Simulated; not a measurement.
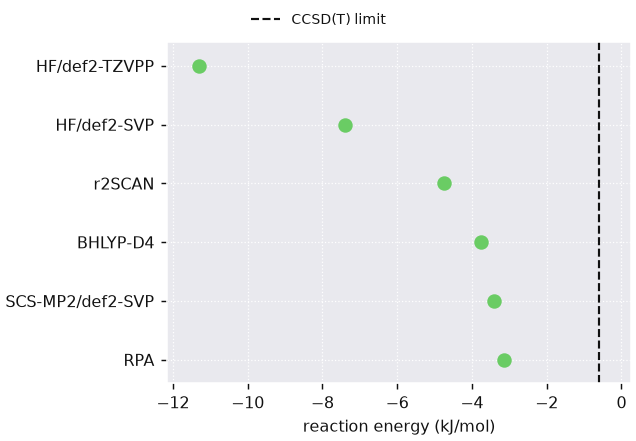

Electronic reaction energy of CH₆InNOS (C[O][In]([NH2])[SH]) + H₂O (O) → InNH₄SO ([NH2][In]([OH])[SH]) + CH₄O (CO) (SMILES in brackets) at several levels (functionals in def2-TZVPP unless a basis is named), isolated molecules at PBE0-D4 triple-zeta geometries, minima by their frequencies, no zero-point or thermal terms. The line is frozen-core CCSD(T) at the basis limit (MP2 extrapolated from triple and quadruple zeta, plus CCSD(T) less MP2 in a smaller set). RPA holds a correlation term that converges slowly with the basis, so part of the distance to the limit is basis error. No dispersion term is added to r2SCAN. The distance of HF/def2-SVP and SCS-MP2/def2-SVP to the limit includes basis error. Core potentials past Kr.

Which level comes closest to the line (CCSD(T) limit), and which misses most?

Closest RPA (−3.1 kJ/mol), against −0.6 kJ/mol; farthest HF/def2-TZVPP (−11.3 kJ/mol).

What do zero-point energy and temperature add?

Zero-point change 4.8 kJ/mol; at 298.15 K and 1 bar the CCSD(T) limit plus thermal terms gives an enthalpy of reaction of 1.1 and a free energy of −0.4 kJ/mol (harmonic PBE0-D4 modes, ideal gas).

Note: outer-core shells are correlated without core-valence functions, which makes the correlated values less sure; spin-orbit coupling is left out, and with In it can shift these values; one conformer of each flexible molecule.
